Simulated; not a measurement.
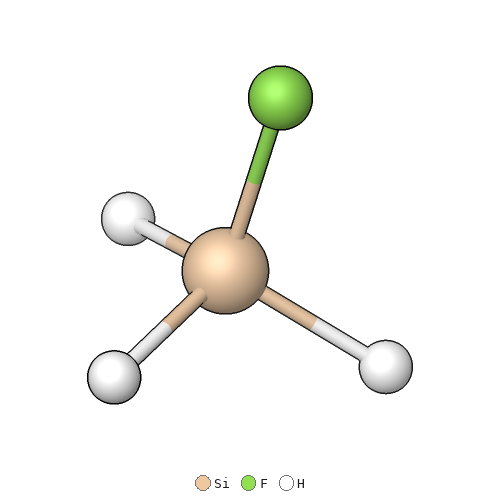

Ball-and-stick drawing of a structure.

What is the molecular formula?

Answer. FH₃Si, 5 atoms: 1 fluorine, 3 hydrogen and 1 silicon.

How many sets of symmetry-equivalent atoms are there?

Answer. 3: 1 Si, 1 F, 3 H.

The parts below concern this one geometry. Atoms keep their numbers from picture to picture. Computed geometry: PBE0-D4/def2-TZVP optimisation. No frequency run is at hand to confirm it as a minimum.

**Dipole moment**

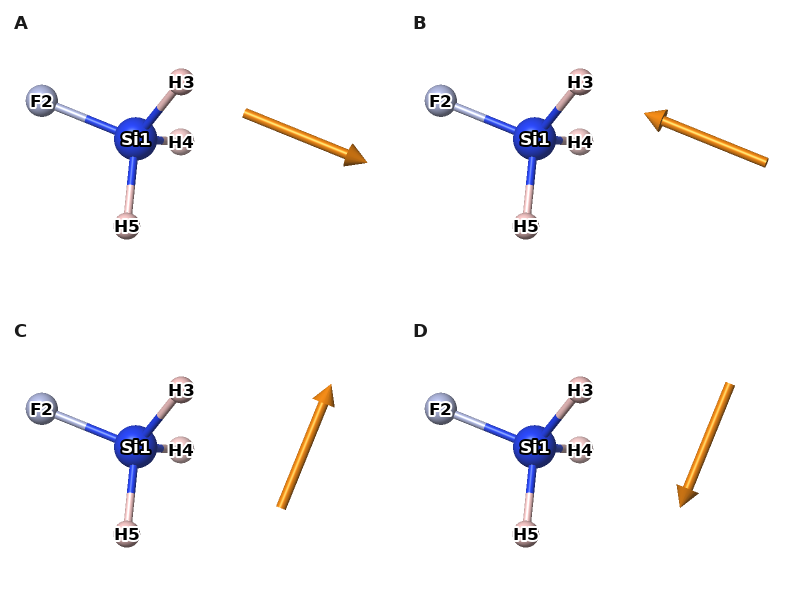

The same molecule four times, each with an arrow. No frequency run is at hand to confirm it as a minimum. Level of theory: RKS PBE0-D4/def2-TZVP.

Which arrow points along the dipole moment, from the negative to the positive end?

Answer. A. The dipole moment is 1.27 D; it points from the side of F2 to the side of H3, H4, H5 (the outermost atoms at the two ends).

**Electronic properties**

No frequency run is at hand to confirm it as a minimum. Properties computed with RKS PBE0-D4/def2-TZVPPD.

Computed properties:

- HOMO energy (Kohn–Sham orbital): −9.79 eV
- LUMO energy (Kohn–Sham orbital): −0.33 eV
- HOMO–LUMO gap: 9.46 eV

**Charges**

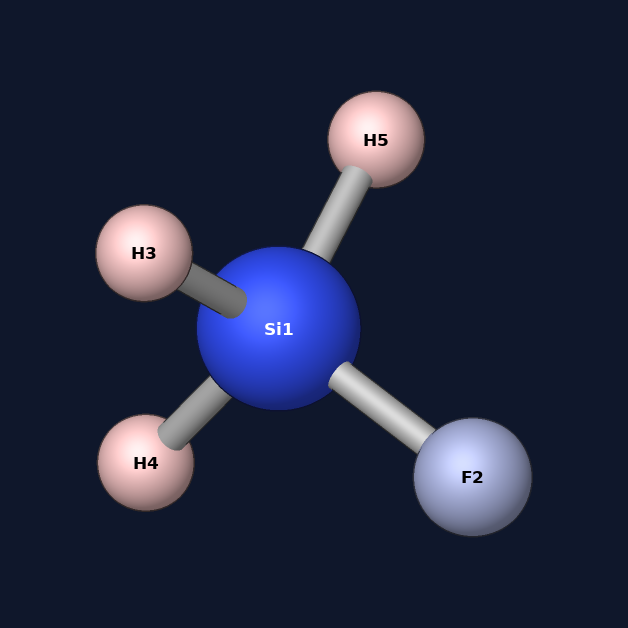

The questions are on Mulliken charges. No frequency run is at hand to confirm it as a minimum. Properties computed with RKS PBE0-D4/def2-TZVP.

Give the Mulliken charges atom by atom.

```tsv
atom	value (e)
Si1	0.41
F2	−0.32
H3	−0.03
H4	−0.03
H5	−0.03
```

Mulliken values depend strongly on the basis set and can even reverse the polarity of a bond.

Wall-clock times with 5 atoms in the input: PBE0-D4/def2-TZVPPD, 1.6 s; PBE0-D4/def2-TZVP relaxation, 5.5 s. They ran on 2 threads of AMD EPYC 7R13. Launch command: `dft run in.yaml --threads 2 --pin off --events-out ev --progress --plain --max-ram 22528MiB --backend cpu`. This isn't a like-for-like benchmark. The hosts were shared, so the times are rough. The program was a development build.
